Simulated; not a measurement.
# Molecular dynamics, with input and output: C2H7SSb (part 4 of 5)

The same run, continued: C2H7SSb; UKS PBE/def2-SVP. It belongs to a series of runs on one base structure; here: dynamics from the start.

Geometry of the input (Å):
```
C  -1.0639  1.2806  -0.4016
Sb 0.4251  -0.2021  -1.0345
C  1.4557  -0.1953  0.9035
S  -1.0026  -2.1729  -0.5253
H  -0.5702  2.2685  -0.3055
H  -1.5018  0.9886  0.5719
H  -1.8641  1.3431  -1.1633
H  0.7225  -0.3094  1.7246
H  2.1791  -1.0321  0.9351
H  1.9989  0.7641  1.0200
H  -0.7132  -2.7903  -1.7044
```

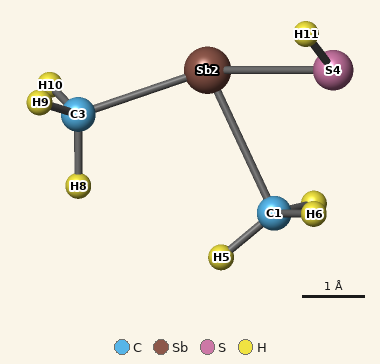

**Figure 1.** The geometry at step 94 of the log (ball-and-stick view, seen at a tilt; atoms are numbered from 1 in the order of the input).

Trajectory as extended XYZ, continued:
```
11
Properties=species:S:1:pos:R:3:forces:R:3 step=69 time_fs=34.5 energy=-19546.86192 temperature=1402.3
C    -1.3776    0.8624   -0.1673    0.2686  -1.4539   2.5353
Sb    0.4857   -0.2750   -0.9856    0.4012   1.8743   0.2900
C     1.8949    0.3150    0.7726   -3.1264  -1.1272   1.8663
S    -1.2634   -1.9280   -0.8037   -0.6667  -1.2878   0.3105
H    -1.6503    1.5544    0.6666    1.4875   0.5605   0.0042
H    -1.8800   -0.0458    0.2845    0.2078   0.5001  -0.6119
H    -2.0019    1.2099   -0.9256   -1.2609   0.6313  -2.3665
H     1.0430    0.8687    1.3294    1.3550  -0.5995  -0.2729
H     2.4098   -0.4023    1.4859   -0.3507   0.4629  -0.8535
H     2.5107    1.0516    0.3228    1.2511   0.9472  -0.7920
H    -0.7026   -3.0721   -0.3717    0.4337  -0.5078  -0.1095
11
Properties=species:S:1:pos:R:3:forces:R:3 step=72 time_fs=36.0 energy=-19546.47483 temperature=1077.5
C    -1.3917    0.8673   -0.1550   -1.7874  -1.6914   2.4370
Sb    0.4919   -0.2753   -0.9831   -0.0007   1.7278   0.3662
C     1.9043    0.3332    0.7575   -5.2980  -3.3290   3.4282
S    -1.2790   -1.9361   -0.8127   -0.7479  -0.5740   0.0138
H    -1.6779    1.5683    0.7164    1.6063  -0.0405  -0.8566
H    -1.9760   -0.0885    0.3148    1.2017   1.7986  -1.2074
H    -2.0438    1.2065   -0.9576   -0.1306   0.1758  -0.8888
H     1.0454    0.9104    1.2857    1.4809  -0.6747  -0.2227
H     2.4294   -0.3587    1.4804   -0.4787   0.2838  -0.6903
H     2.5073    0.9878    0.3269    3.4414   3.4198  -2.5230
H    -0.7463   -3.0545   -0.3520    0.7129  -1.0961   0.1436
11
Properties=species:S:1:pos:R:3:forces:R:3 step=74 time_fs=37.0 energy=-19546.52016 temperature=1113.7
C    -1.4027    0.8689   -0.1443   -2.7702  -1.4517   1.6392
Sb    0.4960   -0.2752   -0.9815   -0.2432   1.6184   0.4047
C     1.9056    0.3423    0.7506   -4.3706  -2.3961   2.4467
S    -1.2897   -1.9417   -0.8186   -0.6448  -0.4429  -0.0497
H    -1.6772    1.5779    0.7406    1.5562  -0.2323  -1.1736
H    -2.0269   -0.0971    0.3214    1.5230   2.0436  -1.2757
H    -2.0750    1.2070   -0.9918    0.6990  -0.1318   0.2536
H     1.0645    0.9303    1.2538    1.1802  -0.4515   0.0208
H     2.4368   -0.3260    1.4683   -0.3768  -0.0497  -0.3482
H     2.5425    0.9821    0.3023    2.7284   2.6151  -2.1022
H    -0.7673   -3.0550   -0.3375    0.7186  -1.1212   0.1843
11
Properties=species:S:1:pos:R:3:forces:R:3 step=76 time_fs=38.0 energy=-19546.70805 temperature=1271.5
C    -1.4158    0.8693   -0.1323   -3.1732  -1.2362   0.7586
Sb    0.5001   -0.2751   -0.9798   -0.4665   1.5089   0.4332
C     1.9035    0.3495    0.7457   -1.9728  -0.5245   0.2895
S    -1.3006   -1.9475   -0.8246   -0.4101  -0.6174   0.0340
H    -1.6617    1.5853    0.7536    1.4119  -0.2505  -1.2529
H    -2.0634   -0.0864    0.3158    1.6394   1.9673  -1.1748
H    -2.0997    1.2064   -1.0238    1.2445  -0.2829   1.0753
H     1.0948    0.9460    1.2222    0.5721   0.0151   0.4180
H     2.4408   -0.2939    1.4529   -0.1520  -0.4579   0.0968
H     2.6031    1.0008    0.2581    0.7332   0.7043  -0.7641
H    -0.7814   -3.0661   -0.3213    0.5735  -0.8262   0.0863
11
Properties=species:S:1:pos:R:3:forces:R:3 step=78 time_fs=39.0 energy=-19546.77346 temperature=1328.9
C    -1.4315    0.8687   -0.1198   -2.9845  -1.0149  -0.1577
Sb    0.5041   -0.2748   -0.9780   -0.6708   1.4086   0.4532
C     1.8997    0.3562    0.7409    0.2759   0.6051  -1.6952
S    -1.3117   -1.9534   -0.8305   -0.1035  -0.9714   0.2238
H    -1.6327    1.5905    0.7548    1.1989  -0.1055  -1.0988
H    -2.0843   -0.0570    0.2990    1.5228   1.5638  -0.9048
H    -2.1127    1.2032   -1.0457    1.4946  -0.2868   1.5304
H     1.1304    0.9620    1.1947   -0.2115   0.6646   0.8894
H     2.4433   -0.2660    1.4384    0.0938  -0.7977   0.4889
H     2.6709    1.0266    0.2065   -0.9567  -0.7229   0.3783
H    -0.7902   -3.0850   -0.3044    0.3409  -0.3429  -0.1076
11
Properties=species:S:1:pos:R:3:forces:R:3 step=81 time_fs=40.5 energy=-19546.73433 temperature=1296.7
C    -1.4593    0.8665   -0.1014   -1.5192  -0.1987  -1.6929
Sb    0.5101   -0.2742   -0.9754   -0.9515   1.2727   0.4683
C     1.8948    0.3672    0.7311    2.1736   0.8590  -3.0865
S    -1.3282   -1.9629   -0.8393    0.3376  -1.4913   0.5478
H    -1.5684    1.5972    0.7382    0.8395   0.3361  -0.5243
H    -2.0899    0.0123    0.2593    0.6307   0.0361  -0.0567
H    -2.1055    1.1937   -1.0511    1.4265  -0.0802   1.5884
H     1.1783    0.9996    1.1703   -0.9484   1.3771   1.3120
H     2.4491   -0.2389    1.4257    0.1979  -0.9072   0.6520
H     2.7532    1.0509    0.1374   -2.1795  -1.5789   1.2125
H    -0.7979   -3.1179   -0.2816   -0.0073   0.3754  -0.4208
11
Properties=species:S:1:pos:R:3:forces:R:3 step=83 time_fs=41.5 energy=-19546.70843 temperature=1274.1
C    -1.4795    0.8647   -0.0906    0.2885   0.9759  -2.6234
Sb    0.5140   -0.2736   -0.9735   -1.1288   1.1812   0.4656
C     1.8936    0.3754    0.7216    2.4089   0.9218  -2.8447
S    -1.3392   -1.9698   -0.8450    0.5596  -1.6886   0.7095
H    -1.5151    1.6051    0.7199    0.6383   0.6138  -0.0983
H    -2.0850    0.0609    0.2311   -0.5824  -1.7100   0.8259
H    -2.0835    1.1861   -1.0357    1.1102   0.1867   1.1808
H     1.1999    1.0400    1.1692   -0.7055   1.1894   1.1315
H     2.4551   -0.2315    1.4249    0.0107  -0.6875   0.4317
H     2.7834    1.0492    0.1048   -2.4291  -1.6811   1.3904
H    -0.8027   -3.1363   -0.2710   -0.1704   0.6984  -0.5692
11
Properties=species:S:1:pos:R:3:forces:R:3 step=85 time_fs=42.5 energy=-19546.69769 temperature=1266.5
C    -1.4994    0.8636   -0.0820    2.2686   2.1553  -2.8640
Sb    0.5178   -0.2730   -0.9717   -1.3009   1.0830   0.4499
C     1.8942    0.3844    0.7098    2.0845   1.1589  -1.9632
S    -1.3500   -1.9772   -0.8504    0.7116  -1.7319   0.7964
H    -1.4556    1.6187    0.7006    0.4703   0.6705   0.1480
H    -2.0857    0.0932    0.2107   -1.7949  -3.3243   1.6436
H    -2.0511    1.1803   -1.0093    0.5640   0.5628   0.3410
H     1.2151    1.0915    1.1786   -0.0562   0.5050   0.6410
H     2.4612   -0.2306    1.4282   -0.2916  -0.3493   0.0709
H     2.7906    1.0315    0.0854   -2.3973  -1.5824   1.3799
H    -0.8091   -3.1482   -0.2658   -0.2581   0.8523  -0.6436
11
Properties=species:S:1:pos:R:3:forces:R:3 step=87 time_fs=43.5 energy=-19546.80333 temperature=1356.8
C    -1.5176    0.8643   -0.0755    3.3621   2.0592  -1.8311
Sb    0.5215   -0.2723   -0.9698   -1.4667   0.9806   0.4221
C     1.8965    0.3943    0.6964    1.4661   1.3265  -0.8027
S    -1.3605   -1.9851   -0.8556    0.7939  -1.6225   0.7981
H    -1.3916    1.6386    0.6826    0.2776   0.4194   0.1352
H    -2.1029    0.0946    0.2056   -1.9453  -3.4065   1.8494
H    -2.0134    1.1800   -0.9799   -0.1603   1.0174  -0.8847
H     1.2297    1.1478    1.1942    0.5833  -0.3060   0.0772
H     2.4645   -0.2331    1.4321   -0.5845  -0.0197  -0.2870
H     2.7750    0.9988    0.0791   -2.0588  -1.2807   1.1608
H    -0.8178   -3.1520   -0.2667   -0.2674   0.8323  -0.6372
11
Properties=species:S:1:pos:R:3:forces:R:3 step=90 time_fs=45.0 energy=-19547.03468 temperature=1551.0
C    -1.5399    0.8679   -0.0681    2.8790  -0.2430   0.7786
Sb    0.5268   -0.2710   -0.9669   -1.7048   0.8311   0.3698
C     1.9019    0.4110    0.6756   -0.1749   0.8044   1.2404
S    -1.3759   -1.9978   -0.8630    0.7764  -1.1711   0.6379
H    -1.2914    1.6743    0.6573   -0.1394  -0.3032  -0.1545
H    -2.1594    0.0420    0.2292   -0.2095  -0.7545   1.0070
H    -1.9616    1.1989   -0.9552   -0.9908   1.4581  -2.3444
H     1.2630    1.2249    1.2176    1.0738  -1.1758  -0.5613
H     2.4584   -0.2365    1.4321   -0.8319   0.2893  -0.6226
H     2.7175    0.9287    0.0885   -0.5441  -0.2207   0.1186
H    -0.8355   -3.1435   -0.2791   -0.1338   0.4853  -0.4696
11
Properties=species:S:1:pos:R:3:forces:R:3 step=92 time_fs=46.0 energy=-19546.95042 temperature=1478.9
C    -1.5518    0.8704   -0.0628    2.0571  -1.2019   1.2759
Sb    0.5302   -0.2701   -0.9649   -1.8586   0.7398   0.3337
C     1.9055    0.4231    0.6627   -2.0517  -0.1981   2.9192
S    -1.3859   -2.0067   -0.8676    0.6646  -0.6867   0.4376
H    -1.2258    1.6956    0.6390   -0.4667  -0.7673  -0.3169
H    -2.2023   -0.0063    0.2583    0.8876   0.9635   0.3389
H    -1.9377    1.2282   -0.9645   -0.9372   1.2065  -2.0016
H     1.2975    1.2634    1.2274    1.0826  -1.4104  -0.7853
H     2.4448   -0.2357    1.4251   -0.8258   0.3287  -0.6616
H     2.6708    0.8780    0.0976    1.4010   0.9583  -1.2803
H    -0.8491   -3.1315   -0.2933    0.0471   0.0675  -0.2596
11
Properties=species:S:1:pos:R:3:forces:R:3 step=94 time_fs=47.0 energy=-19546.69599 temperature=1264.9
C    -1.5621    0.8719   -0.0564    1.3628  -1.2068   0.5349
Sb    0.5335   -0.2692   -0.9629   -2.0080   0.6538   0.2949
C     1.9074    0.4349    0.6521   -3.8445  -1.1655   4.3086
S    -1.3957   -2.0159   -0.8722    0.4930  -0.1133   0.2000
H    -1.1646    1.7095    0.6177   -0.7686  -1.0891  -0.3631
H    -2.2370   -0.0458    0.2908    1.5094   1.9912  -0.1470
H    -1.9226    1.2688   -0.9924   -0.5555   0.5386  -0.7248
H     1.3422    1.2886    1.2297    0.8859  -1.3548  -0.8337
H     2.4233   -0.2319    1.4119   -0.6773   0.2205  -0.5401
H     2.6375    0.8363    0.0943    3.3284   1.9583  -2.7245
H    -0.8622   -3.1190   -0.3099    0.2743  -0.4329  -0.0053
11
Properties=species:S:1:pos:R:3:forces:R:3 step=96 time_fs=48.0 energy=-19546.56839 temperature=1156.1
C    -1.5712    0.8725   -0.0497    0.9986  -0.7455  -0.6014
Sb    0.5365   -0.2681   -0.9609   -2.1508   0.5695   0.2489
C     1.9064    0.4459    0.6449   -3.7924  -1.2102   3.9880
S    -1.4053   -2.0251   -0.8766    0.3204   0.4231  -0.0088
H    -1.1107    1.7132    0.5931   -0.9944  -1.2332  -0.2838
H    -2.2575   -0.0666    0.3220    1.7587   2.4525  -0.4546
H    -1.9128    1.3145   -1.0271   -0.2065  -0.2159   0.6410
H     1.3952    1.3010    1.2242    0.5045  -0.9743  -0.6712
H     2.3954   -0.2261    1.3936   -0.3960  -0.0414  -0.2612
H     2.6348    0.8127    0.0657    3.4680   1.8659  -2.8225
H    -0.8727   -3.1106   -0.3266    0.4899  -0.8906   0.2256
11
Properties=species:S:1:pos:R:3:forces:R:3 step=99 time_fs=49.5 energy=-19546.63812 temperature=1211.7
C    -1.5834    0.8724   -0.0407    1.0282   0.0393  -1.9731
Sb    0.5408   -0.2665   -0.9578   -2.3320   0.4532   0.1584
C     1.8997    0.4608    0.6394   -0.6435  -0.3961   0.4037
S    -1.4195   -2.0386   -0.8834    0.2438   0.8043  -0.0932
H    -1.0479    1.6968    0.5517   -1.1027  -1.1067   0.0406
H    -2.2569   -0.0539    0.3602    1.6351   2.3900  -0.6362
H    -1.9015    1.3776   -1.0653   -0.0063  -1.0381   1.8781
H     1.4822    1.3046    1.2053   -0.3008   0.2436   0.0019
H     2.3477   -0.2193    1.3627    0.1609  -0.6167   0.3087
H     2.6863    0.8071   -0.0219    0.6999   0.3788  -0.4368
H    -0.8793   -3.1145   -0.3472    0.6173  -1.1516   0.3479
11
Properties=species:S:1:pos:R:3:forces:R:3 step=101 time_fs=50.5 energy=-19546.58061 temperature=1163.9
C    -1.5905    0.8724   -0.0365    1.3565   0.5846  -2.6531
Sb    0.5435   -0.2654   -0.9557   -2.4238   0.3893   0.0809
C     1.8943    0.4702    0.6366    1.1541  -0.4056  -1.8257
S    -1.4289   -2.0473   -0.8879    0.3844   0.6637   0.0504
H    -1.0191    1.6725    0.5241   -0.9731  -0.7975   0.3687
H    -2.2368   -0.0168    0.3784    1.1974   1.8299  -0.5282
H    -1.8942    1.4082   -1.0698   -0.0392  -1.3216   2.1349
H     1.5377    1.3082    1.1917   -0.7663   1.2169   0.5619
H     2.3170   -0.2213    1.3450    0.4540  -0.9070   0.5709
H     2.7333    0.8101   -0.0893   -0.8512  -0.3203   1.0089
H    -0.8765   -3.1305   -0.3570    0.5072  -0.9322   0.2305
11
Properties=species:S:1:pos:R:3:forces:R:3 step=103 time_fs=51.5 energy=-19546.48285 temperature=1080.6
C    -1.5965    0.8727   -0.0345    1.9917   1.3135  -3.3004
Sb    0.5459   -0.2643   -0.9537   -2.5066   0.3340  -0.0109
C     1.8896    0.4792    0.6324    2.1064  -0.6192  -2.8870
S    -1.4382   -2.0559   -0.8924    0.6416   0.3018   0.2971
H    -0.9995    1.6406    0.5002   -0.6672  -0.3315   0.7548
H    -2.2055    0.0375    0.3916    0.3648   0.7081  -0.1227
H    -1.8874    1.4264   -1.0542   -0.1618  -1.3938   2.0062
H     1.5861    1.3231    1.1833   -0.9355   1.7350   0.8527
H     2.2905   -0.2318    1.3326    0.5525  -0.9099   0.5695
H     2.7727    0.8103   -0.1474   -1.6654  -0.6469   1.8306
H    -0.8690   -3.1554   -0.3647    0.2794  -0.4909   0.0101
11
Properties=species:S:1:pos:R:3:forces:R:3 step=105 time_fs=52.5 energy=-19546.39375 temperature=1003.5
C    -1.6009    0.8742   -0.0351    2.9733   2.2101  -3.8919
Sb    0.5482   -0.2631   -0.9516   -2.5988   0.2837  -0.1138
C     1.8867    0.4878    0.6260    2.4439  -0.5321  -2.7302
S    -1.4473   -2.0643   -0.8968    0.9362  -0.1185   0.5608
H    -0.9862    1.6056    0.4834   -0.2330   0.2151   1.1391
H    -2.1709    0.0982    0.4040   -0.8427  -0.9340   0.6445
H    -1.8822    1.4314   -1.0196   -0.3762  -1.2060   1.4609
H     1.6257    1.3541    1.1828   -0.7866   1.4077   0.6517
H     2.2692   -0.2508    1.3254    0.4573  -0.5780   0.3064
H     2.7964    0.8045   -0.1883   -1.9874  -0.7568   2.1997
H    -0.8587   -3.1849   -0.3722    0.0141   0.0087  -0.2271
11
Properties=species:S:1:pos:R:3:forces:R:3 step=107 time_fs=53.5 energy=-19546.30804 temperature=930.9
C    -1.6029    0.8774   -0.0388    3.9780   2.6035  -3.8889
Sb    0.5502   -0.2619   -0.9495   -2.7117   0.2385  -0.2213
C     1.8857    0.4960    0.6174    2.4579  -0.1374  -1.8165
S    -1.4561   -2.0728   -0.9010    1.2016  -0.4708   0.7763
H    -0.9752    1.5726    0.4775    0.1898   0.6934   1.4128
H    -2.1444    0.1501    0.4225   -1.9194  -2.3794   1.4584
H    -1.8807    1.4250   -0.9713   -0.7197  -0.6513   0.3840
H     1.6579    1.3983    1.1883   -0.5161   0.4597   0.1127
H     2.2522   -0.2753    1.3211    0.2670  -0.0447  -0.0756
H     2.8012    0.7914   -0.2083   -2.0070  -0.7461   2.2761
H    -0.8484   -3.2143   -0.3819   -0.2204   0.4346  -0.4180
11
Properties=species:S:1:pos:R:3:forces:R:3 step=110 time_fs=55.0 energy=-19546.32420 temperature=944.1
C    -1.5998    0.8857   -0.0498    4.3613   0.4261  -1.0292
Sb    0.5529   -0.2601   -0.9465   -2.9207   0.1874  -0.3745
C     1.8879    0.5081    0.6020    2.0578   0.3446  -0.1018
S    -1.4687   -2.0858   -0.9069    1.4723  -0.7522   0.9530
H    -0.9547    1.5361    0.4938    0.3741   0.9314   1.3238
H    -2.1386    0.1859    0.4762   -1.6515  -2.0029   1.1690
H    -1.8930    1.4071   -0.8973   -1.5170   0.8782  -2.0738
H     1.6975    1.4695    1.1970   -0.2471  -0.9846  -0.6487
H     2.2309   -0.3111    1.3124    0.0134   0.7161  -0.5308
H     2.7734    0.7589   -0.1982   -1.5046  -0.5474   1.8784
H    -0.8372   -3.2500   -0.4043   -0.4380   0.8034  -0.5655
11
Properties=species:S:1:pos:R:3:forces:R:3 step=112 time_fs=56.0 energy=-19546.40658 temperature=1014.1
C    -1.5934    0.8920   -0.0585    3.9902  -1.5491   1.5816
Sb    0.5543   -0.2588   -0.9445   -3.0733   0.1693  -0.4615
C     1.8914    0.5165    0.5915    1.2658   0.3293   1.1247
S    -1.4765   -2.0947   -0.9105    1.5486  -0.7537   0.9709
H    -0.9368    1.5226    0.5207    0.0805   0.7390   0.8674
H    -2.1552    0.1848    0.5266   -0.5549  -0.6169   0.0149
H    -1.9181    1.4032   -0.8690   -1.9075   1.6358  -3.0573
H     1.7205    1.5073    1.1960   -0.1993  -1.5604  -0.9115
H     2.2173   -0.3274    1.3008   -0.0762   1.0199  -0.6369
H     2.7363    0.7304   -0.1686   -0.5979  -0.2616   1.0777
H    -0.8347   -3.2646   -0.4257   -0.4760   0.8485  -0.5700
11
Properties=species:S:1:pos:R:3:forces:R:3 step=114 time_fs=57.0 energy=-19546.46117 temperature=1058.9
C    -1.5838    0.8972   -0.0660    3.2376  -2.1077   2.5540
Sb    0.5556   -0.2576   -0.9425   -3.2158   0.1666  -0.5311
C     1.8959    0.5251    0.5819   -0.2372   0.0464   2.5928
S    -1.4838   -2.1039   -0.9138    1.5321  -0.6017   0.9173
H    -0.9183    1.5162    0.5558   -0.3777   0.4432   0.2463
H    -2.1771    0.1776    0.5772    0.4025   0.4915  -1.0551
H    -1.9610    1.4144   -0.8688   -1.6049   1.3550  -2.3246
H     1.7416    1.5303    1.1865   -0.2206  -1.7808  -0.9706
H     2.2029   -0.3342    1.2833   -0.0990   1.1037  -0.5579
H     2.6939    0.6994   -0.1290    1.0065   0.1504  -0.3638
H    -0.8367   -3.2712   -0.4526   -0.4234   0.7335  -0.5072
11
Properties=species:S:1:pos:R:3:forces:R:3 step=116 time_fs=58.0 energy=-19546.37830 temperature=988.9
C    -1.5717    0.9007   -0.0716    2.1407  -1.4788   2.0437
Sb    0.5566   -0.2563   -0.9406   -3.3298   0.1801  -0.5836
C     1.9002    0.5338    0.5744   -2.1635  -0.3350   4.0074
S    -1.4907   -2.1132   -0.9168    1.4170  -0.2962   0.8032
H    -0.9033    1.5140    0.5932   -0.7878   0.2016  -0.3438
H    -2.1955    0.1748    0.6179    0.9896   1.0654  -1.7254
H    -2.0189    1.4380   -0.8902   -0.6343   0.3611  -0.5446
H     1.7606    1.5365    1.1677   -0.2860  -1.6487  -0.8365
H     2.1877   -0.3305    1.2605   -0.0597   0.9473  -0.2893
H     2.6614    0.6700   -0.0931    2.9926   0.5408  -2.1442
H    -0.8427   -3.2709   -0.4843   -0.2789   0.4625  -0.3870
```

The PBE/def2-SVP dynamics run behind this (11 atoms in its input) needed 14 min on 2 threads of Arm Neoverse N1, with a peak memory of 0.2 GiB. The command was `dft run input.yaml --threads 2 --pin off --max-ram 3072MiB --backend cpu --events-out ev --progress --plain --runs-dir out`. The host was shared with other jobs. The program was a development build.
